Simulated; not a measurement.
# GeI$_{2}$: what the fields show

Input

```
crystal:
  periodic: [false, false, false]
  atoms:
    - {symbol: Ge, position_ang: [-0.783159, -0.604885, 0.420015]}
    - {symbol: I, position_ang: [-0.814317, 0.792559, -1.752673]}
    - {symbol: I, position_ang: [1.597476, -0.187674, 1.332658]}
basis:
  gaussian: {orbitals: def2-TZVP, initial_orbitals: start.molden}
hamiltonian: {xc: pbe0, dispersion: d4}
scf: {omitted_lower_state_checks: [starts]}
output: {orbitals: {seedname: orbitals}}
```

Launched as:

```sh
dft run in.yaml --threads 4 --pin off --events-out ev --progress --plain --max-ram 3916MiB
```

Geometry: B3LYP-D4/def2-TZVP; core potentials replace the inner electrons of I.

Method: RKS PBE0-D4/def2-TZVP.

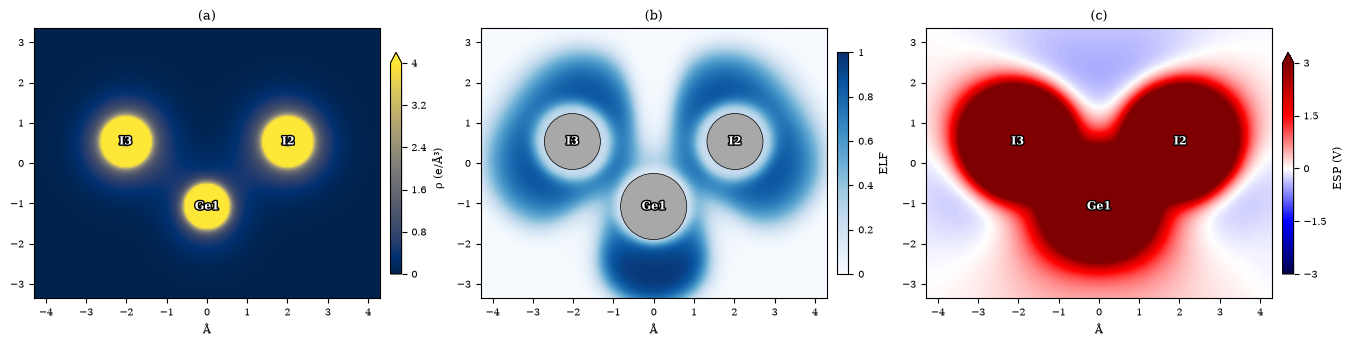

Figure 1. (a) electron density; (b) electron localisation function; (c) molecular electrostatic potential on the molecular plane. Grey discs cover the atomic cores in the ELF map.

> Interpret the plot.

- The section cuts through Ge and I sites.
- Ge–I (2.58 Å): the density is about 0.52 e/Å³ at the midpoint; the ELF peaks at about 0.70 in the valence shell of I, 1.2 Å from its nucleus, and is about 0.70 at the midpoint.
- The ELF also peaks beside I3 and I2, away from the bonds: lone-pair regions.
- In this plane, outside the dense part of the molecule, the potential is most negative (−0.5 V) near I2 and I3.

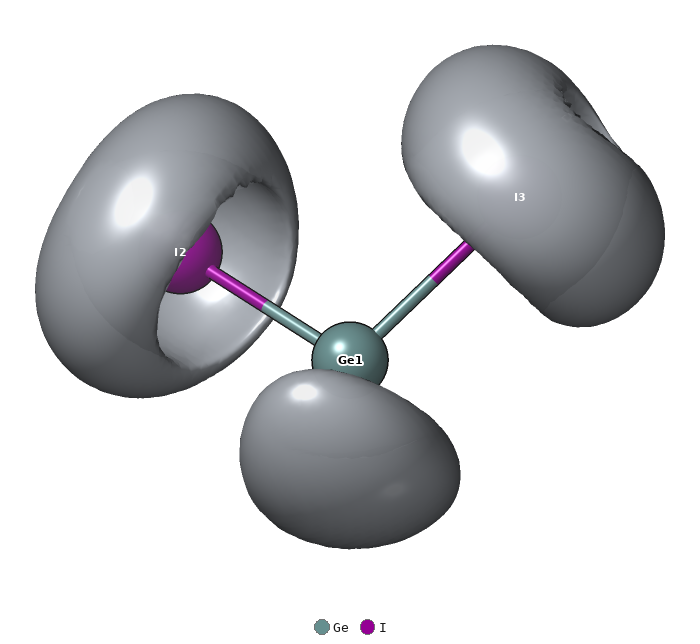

Figure 2. Isosurface of the ELF at 0.75 (grey), seen at a tilt. Only the valence region is drawn (cores and ρ < 0.01 e/Å³ removed).

> What do the ELF domains correspond to?

The ELF exceeds this value in two rings or bowls of non-bonding electrons around I and one lobe on Ge, pointing away from the bonds (lone pairs).

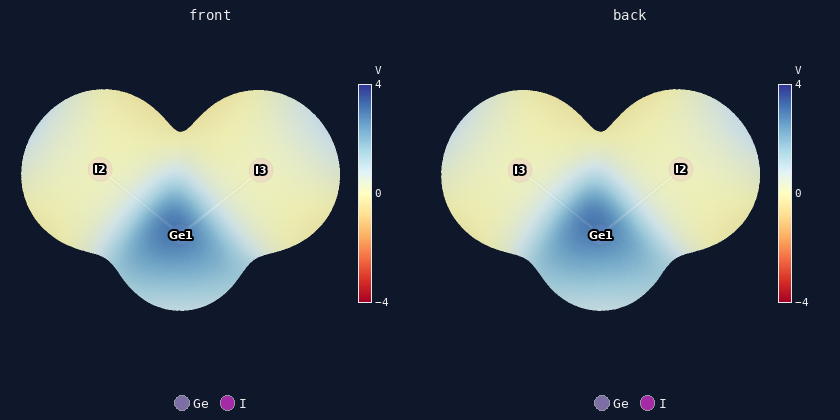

Figure 3. The molecular electrostatic potential painted on the density surface at 0.004 e/bohr³, seen from the front and from behind; red is negative and blue positive.

> Which sites attract a positive test charge, and which a negative one?

A positive charge is drawn to the negative regions and a negative charge to the positive ones. The most negative region (about −0.2 V) lies over I2 and I3, the most positive (about +3.0 V) over Ge1. I2 shows a σ-hole: about +0.9 V at the tip opposite its bond, against about 0.0 V on its flanks. I3 shows a σ-hole: about +0.9 V at the tip opposite its bond, against about 0.0 V on its flanks.

The PBE0-D4/def2-TZVP single point behind this (3 atoms in its input) took 1.6 s of wall time on 4 threads of Arm Neoverse V2. The host was shared with other jobs. The program was a development build.
